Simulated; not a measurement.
**H6OSi2···AsH3: density, localisation and related maps**

Input

```
crystal:
  periodic: [false, false, false]
  atoms:
    - { symbol: Si, position_ang: [-0.452129, 0.260588, 1.312561] }
    - { symbol: Si, position_ang: [0.088138, -1.746923, 0.42505] }
    - { symbol: H, position_ang: [-1.784505, 0.767582, 0.807618] }
    - { symbol: H, position_ang: [-0.610844, 0.100173, 2.808578] }
    - { symbol: O, position_ang: [0.806035, 1.348985, 0.984048] }
    - { symbol: H, position_ang: [0.834867, -0.009951, -1.536047] }
    - { symbol: As, position_ang: [0.569037, 1.423114, -1.949996] }
    - { symbol: H, position_ang: [-0.347138, -2.826511, 1.383809] }
    - { symbol: H, position_ang: [-0.582382, -2.016868, -0.89301] }
    - { symbol: H, position_ang: [1.578923, -1.857918, 0.261479] }
    - { symbol: H, position_ang: [0.643964, 2.263719, 1.273806] }
    - { symbol: H, position_ang: [0.162247, 0.963619, -3.378291] }
    - { symbol: H, position_ang: [-0.906312, 1.33019, -1.499404] }
basis:
  gaussian: { orbitals: def2-SVP }
hamiltonian:
  xc: pbe
relax:
  f_tol: 0.03
  max_steps: 50
output:
  orbitals: {}
```

Run with:

```sh
dft run input.yaml --threads 4 --pin off --max-ram 5120MiB --backend cpu --events-out ev --progress --plain --runs-dir out
```

The fields are those of the run's last geometry, not of the input's.

All numbers below come from RKS PBE/def2-SVP.

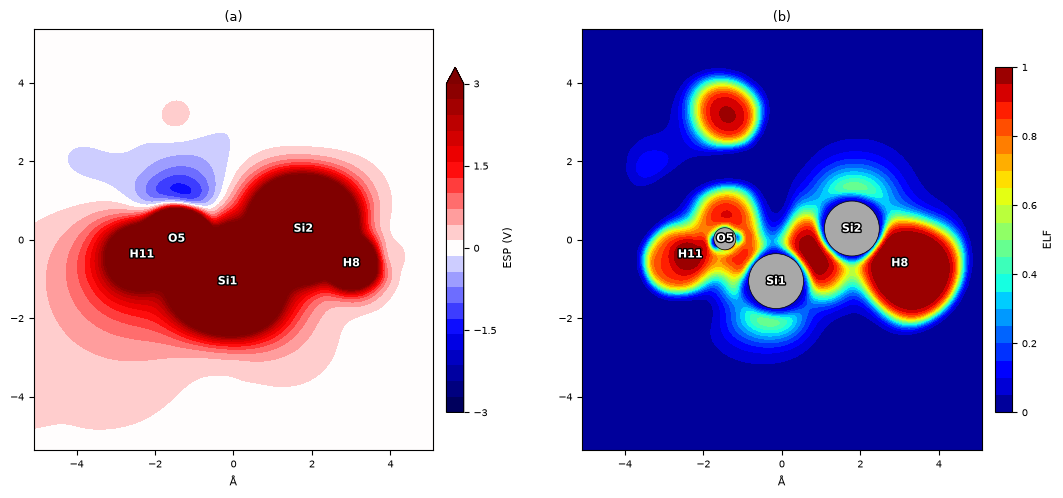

Figure 1. (a) electrostatic potential; (b) electron localisation function on the plane of atoms Si1, Si2 and H8. Grey discs cover the atomic cores in the ELF map.

> Read the bonding off the picture.

Atoms in the plane: Si, O and H.
Si–O (1.70 Å): the ELF peaks at about 0.85 between the atoms: a polar covalent bond.
Si–Si (2.35 Å): the ELF peaks at about 1 between the atoms: a shared electron pair.
O–H (0.97 Å): the ELF climbs to about 1 towards the hydrogen, as it does in any bond to H; an ordinary covalent bond to hydrogen.
Si–H (1.51 Å): the ELF climbs to about 1 towards the hydrogen.
The ELF also peaks beside O5, away from the bonds: lone-pair regions.
Outside the dense part of the complex the potential is most negative (−1.4 V) near O5.

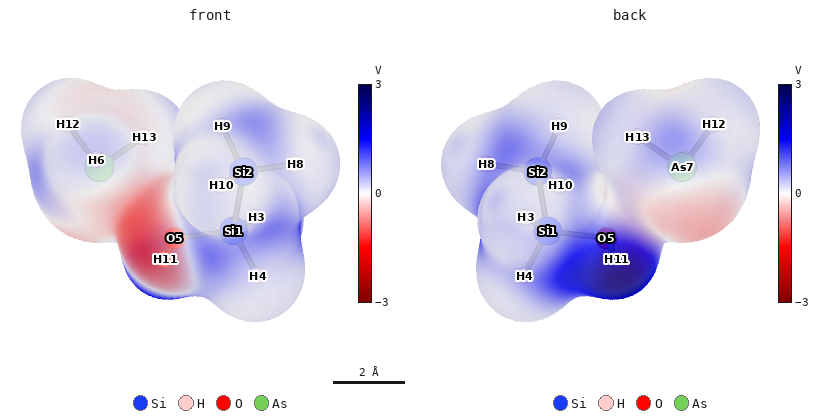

Figure 2. The molecular electrostatic potential painted on the density surface at 0.002 e/bohr³, seen from the front and from behind; red is negative and blue positive.

> Describe the electrostatic potential map.

The most negative region (about −1.2 V) lies over O5, the most positive (about +2.4 V) over H11. O5 is a likely acceptor of a hydrogen bond.

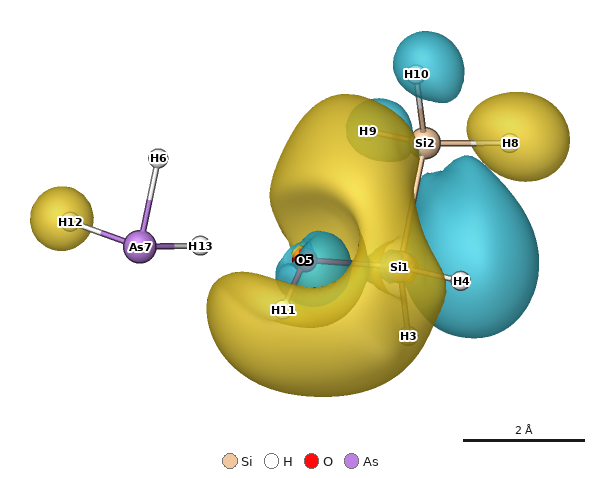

Figure 3. The LUMO at ±0.08 Å⁻³ᐟ² (yellow and cyan are the two phases), seen at a tilt.

> What is the character of this orbital?

It lies mainly on Si1 (about 35 %), Si2 (about 20 %), O5 (about 10 %) and H11 (about 10 %). Its energy is −1.08 eV.

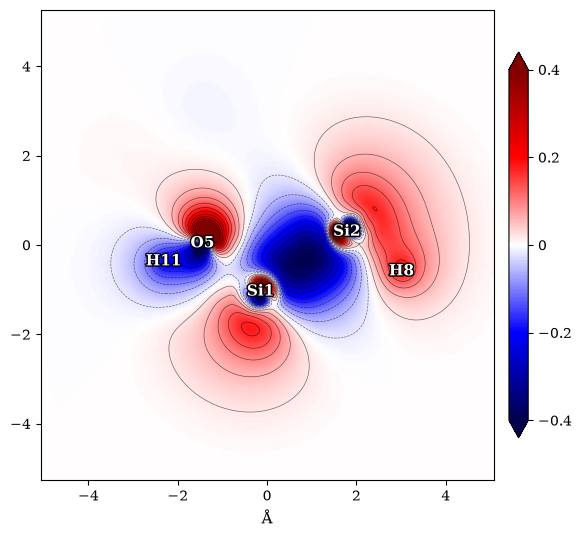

Figure 4. The HOMO−1 on the plane of atoms Si2, Si1 and O5 (values in Å⁻³ᐟ²; the overall sign is arbitrary).

> Describe this orbital and give its energy.

Its weight (Hirshfeld) is mainly on Si1 (about 25 %), Si2 (about 25 %), O5 (about 20 %) and H4 (about 15 %). Its energy is −7.01 eV.

Time and hardware: the PBE/def2-SVP relaxation behind this (13 atoms in its input) needed 56 s of wall time on 4 threads of Arm Neoverse N1, with a peak memory of 0.18 GiB. The host was shared, so the time is rough. The program was a development build.
